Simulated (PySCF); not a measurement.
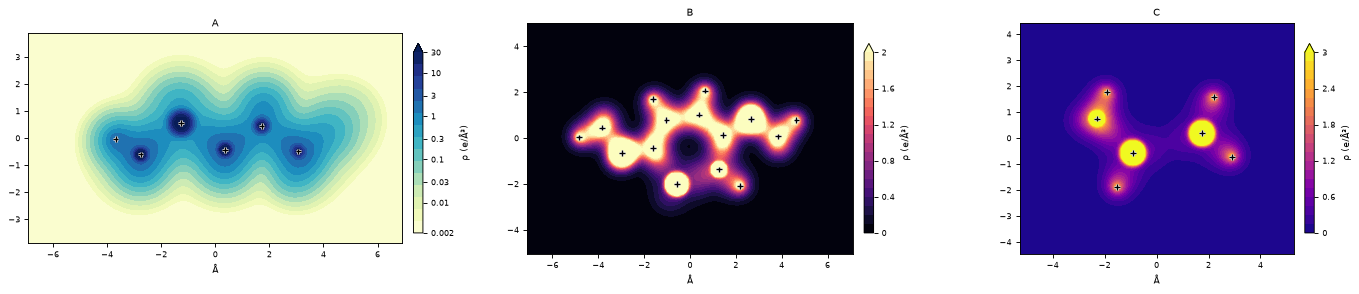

The electron density of 3 systems, each on a plane through atoms (crosses mark nuclei in the plane).

All numbers below come from PBE0/pcSseg-1, SCF density, gas phase, non-relativistic in PySCF 2.14.0.

System 1: C6H11BO2Si, the plane of atoms C3, B10 and Si9. Geometry: GFN2-xTB.

```tsv
atom	x (Å)	y (Å)	z (Å)
C	-3.8423	0.3370	0.6295
O	-2.6884	1.0091	0.2073
C	-1.4712	0.3328	0.2482
C	-0.4551	1.1195	-0.2427
C	0.9345	0.8534	-0.3959
C	1.5519	-0.3019	-0.0541
O	2.8667	-0.5569	-0.2001
C	3.7157	0.4219	-0.7622
Si	0.5619	-1.7509	0.6886
B	-1.2675	-1.0815	0.7709
H	-4.6643	1.0368	0.4795
H	-4.0238	-0.5669	0.0379
H	-3.7891	0.0634	1.6888
H	-0.7630	2.1087	-0.5670
H	1.5001	1.6738	-0.8237
H	4.7114	-0.0186	-0.7767
H	3.4120	0.6707	-1.7835
H	3.7282	1.3327	-0.1559
H	1.2591	-2.0665	1.9503
H	0.8720	-2.8869	-0.2017
H	-2.1578	-1.7126	1.2031
```

System 2: C4H11FSi2, the plane of atoms H12, Si3 and H13. Geometry: GFN2-xTB.

```csv
atom,x (Å),y (Å),z (Å)
C,-1.2898,-1.9024,-0.5819
C,-0.5796,-0.7283,0.0814
Si,-1.5684,0.9285,0.1269
C,-0.1844,1.7049,-0.9559
Si,0.8333,0.0812,-0.9479
C,2.4610,0.2131,0.0583
F,3.3624,1.0267,-0.6013
H,-2.1543,-2.2141,0.0025
H,-0.6229,-2.7577,-0.6807
H,-1.6361,-1.6292,-1.5760
H,-0.2552,-1.0521,1.0728
H,-2.8770,0.8561,-0.5239
H,-1.7068,1.5169,1.4607
H,0.3136,2.5660,-0.5194
H,-0.5181,2.0132,-1.9424
H,1.1444,-0.5253,-2.2455
H,2.9595,-0.7502,0.1872
H,2.3095,0.6592,1.0440
```

System 3: C4H13BN2Si, the plane of atoms Si2, C1 and H10. Geometry: GFN2-xTB.

```xyz
21

C     3.4836    0.4363    0.2375
Si    1.9063   -0.5932    0.0028
C     0.4044    0.5201   -0.3071
B    -1.0297   -0.2393   -0.3548
N    -1.2707   -0.8705    1.1401
C    -2.2870    0.8177   -0.5883
C    -3.4885    0.2397   -0.0942
N    -4.3763   -0.3046    0.3934
H     3.4009    1.1104    1.0851
H     4.3415   -0.2051    0.4130
H     3.6987    1.0389   -0.6399
H     2.1068   -1.5649   -1.0783
H     1.7086   -1.3773    1.2538
H     0.5676    1.0305   -1.2585
H     0.3901    1.3190    0.4424
H    -1.0739   -1.1574   -1.1089
H    -0.5963   -1.6123    1.2988
H    -1.1411   -0.1452    1.8402
H    -2.2240   -1.2280    1.1980
H    -2.4033    1.0349   -1.6500
H    -2.1266    1.7673   -0.0708
```

Q: Match each panel to its system.

A: Panel A is system 3, C4H13BN2Si: the plane holds C, Si, B and H. C–B (1.62 Å): ρ at the midpoint is about 1.2 e/Å³. Panel B is system 1, C6H11BO2Si: the plane holds C, O, Si, B and H. C–O (1.35 Å): ρ is about 2.4 e/Å³ halfway, with its minimum of 2 e/Å³ about 0.5 Å from C. Panel C is system 2, C4H11FSi2: the plane holds Si, C and H. C–Si (1.92 Å): the density is about 0.93 e/Å³ at the midpoint.

Timing: 3 timed runs behind this (PBE0/pcSseg-1 NMR shielding; inputs of 18 to 21 atoms) needed 37 to 79 s of wall time each, on one thread of AMD EPYC 7R43 or Arm Neoverse V1. The hosts were shared, so the times are rough.
